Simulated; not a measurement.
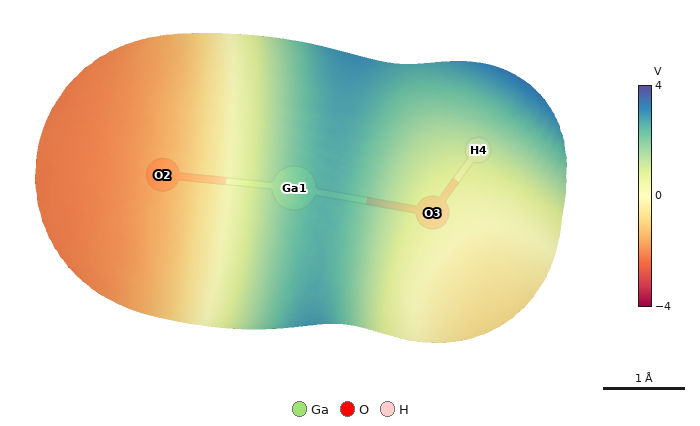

The picture shows: GaHO₂. The molecular electrostatic potential painted on the density surface at 0.002 e/bohr³, seen across its widest extent; red is negative and blue positive.

Geometry: B3LYP-D4/def2-TZVP.

Method: RKS PBE0-D4/def2-TZVP.

### Describe the electrostatic potential map.

The most negative region (about −2.2 V) lies over O2, the most positive (about +3.3 V) over H4. O2 is a likely acceptor of a hydrogen bond.

The PBE0-D4/def2-TZVP single point behind this (4 atoms in its input) took 1.3 s on 4 threads of Arm Neoverse V1. The host was shared, and the program was a development build.
